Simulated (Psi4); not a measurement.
# AlH3NO (SMILES [NH2][Al][OH]): UPBE0/cc-pVDZ (density fitting, sweep point 1)

We compute the energy of AlH3NO. The job is set up through a Python script.

Program for the calculation: Psi4 1.11.

## 1. The structure to begin with

The species is AlH3NO (6 atoms), typed as a doublet with charge 0. As SMILES, `[NH2][Al][OH]`. Geometry: relaxed at PBE0-D4/def2-TZVP.

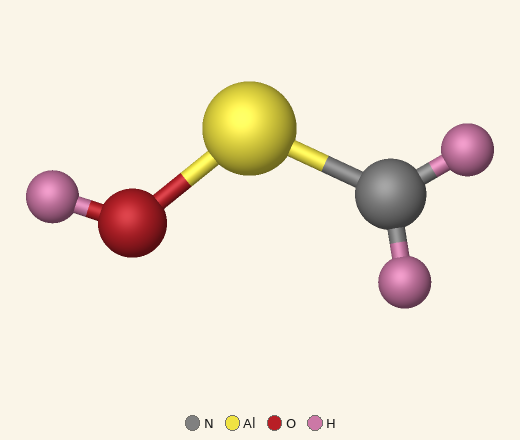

The structure, seen from a chosen angle (nitrogen grey, aluminium yellow, oxygen red, hydrogen pink).

## 2. A single-point energy at UPBE0/cc-pVDZ (density fitting, sweep point 1)

Contents of calc.py:

```python
import psi4

psi4.set_memory(1600000000)
psi4.set_num_threads(1)
psi4.core.set_output_file('psi4.out', False)

m = psi4.geometry("""
0 2
N     -0.923900     0.240200    -0.760800
Al     0.595200     0.601300     0.070700
O      1.194100    -0.618500     1.101200
H     -1.434300    -0.623600    -0.657200
H     -1.394700     0.861600    -1.396800
H      2.005700    -0.525100     1.596800
symmetry c1
""")

psi4.set_options({
    'basis': 'cc-pVDZ',
    'reference': 'uks',
    'scf_type': 'df',
    'guess': 'sad',
})

result = psi4.energy('PBE0', molecule=m)
print('E =', round(result, 9))
for k, v in sorted(psi4.core.scalar_variables().items()):
    print(f'{k:45s} {v:18.10f}')
```

The run is started by

```bash
$ python calc.py
```

psi4.out:

```text
=> Loading Basis Set <=

    Name: CC-PVDZ
    Role: ORBITAL
    Keyword: BASIS

         ---------------------------------------------------------
                                   SCF
                              UKS Reference
                        1 Threads,   1525 MiB Core
         ---------------------------------------------------------

  ==> Geometry <==

    Molecular point group: c1
    Full point group: C1

    Geometry (in Angstrom), charge = 0, multiplicity = 2:

[... 147 lines left out ...]
   @DF-UKS iter SAD:  -373.26845826298313   -3.73268e+02   0.00000e+00
[... 3 lines left out ...]
   @DF-UKS iter   4:  -373.99091876056423   -4.05754e-03   1.21923e-03 DIIS/ADIIS
[... 3 lines left out ...]
   @DF-UKS iter   8:  -373.99333090154505   -3.39668e-07   3.10432e-06 DIIS
[... 11 lines left out ...]
   @S^2 Expected:                7.500000000E-01
[... 41 lines left out ...]
    Final Occupation by Irrep:
[... 12 lines left out ...]
    Two-Electron Energy =                 262.8350878208251515
[... 3 lines left out ...]
    Total Energy =                       -373.9933309507118224
[... 1 line left out ...]
  UHF NO Occupations:
  HONO-2 :   14  A 1.9996402
  HONO-1 :   15  A 1.9993282
  HONO-0 :   16  A 1.0000000
  LUNO+0 :   17  A 0.0006718
  LUNO+1 :   18  A 0.0003598
  LUNO+2 :   19  A 0.0000564
  LUNO+3 :   20  A 0.0000099

Computation Completed

Properties will be evaluated at   0.000000,   0.000000,   0.000000 [a0]

Properties computed using the SCF density matrix

 Multipole Moments:

 ------------------------------------------------------------------------------------
     Multipole            Electronic (a.u.)      Nuclear  (a.u.)        Total (a.u.)
 ------------------------------------------------------------------------------------

 L = 1.  Multiply by 2.5417464519 to convert [e a0] to [Debye]
 Dipole X            :          1.9959314           -1.9880953            0.0078362
 Dipole Y            :          1.3729188           -1.1262401            0.2466787
 Dipole Z            :          0.6290272           -0.7510462           -0.1220190
 Magnitude           :                                                    0.2753188

 ------------------------------------------------------------------------------------

	total time  =          3 seconds =       0.05 minutes
```

On the terminal:

```text
E = -373.993330951
CURRENT ENERGY                                   -373.9933309507
CURRENT REFERENCE ENERGY                         -373.9933309507
DD SOLVATION ENERGY                                 0.0000000000
DFT FUNCTIONAL TOTAL ENERGY                      -373.9933309507
DFT TOTAL ENERGY                                 -373.9933309507
DFT VV10 ENERGY                                     0.0000000000
DFT XC ENERGY                                     -26.5800200642
GRID ELECTRONS ALPHA                               16.0000183406
GRID ELECTRONS BETA                                15.0000183705
GRID ELECTRONS TOTAL                               31.0000367111
NUCLEAR REPULSION ENERGY                           93.7312134343
ONE-ELECTRON ENERGY                              -703.9796121416
PCM POLARIZATION ENERGY                             0.0000000000
PE ENERGY                                           0.0000000000
SCF ITERATION ENERGY                             -373.9933309507
SCF ITERATIONS                                      9.0000000000
SCF TOTAL ENERGY                                 -373.9933309507
TWO-ELECTRON ENERGY                               262.8350878208
XC GRID RADIAL POINTS                              75.0000000000
XC GRID SPHERICAL POINTS                          302.0000000000
XC GRID TOTAL POINTS                           131029.0000000000
```

Run time: 4.2 s. Hardware: 1 thread of Intel Xeon 6975P-C (Granite Rapids), shared host; peak memory 0.44 GiB.

## 3. What came out

At UPBE0/cc-pVDZ (density fitting, sweep point 1):

```
                          quantity          value
                      total energy  -373.99333 Eh
                     dipole moment         0.70 D
HOMO energy (highest over α and β)       -5.55 eV
 LUMO energy (lowest over α and β)       -2.03 eV
                              ⟨S²⟩          0.752
```
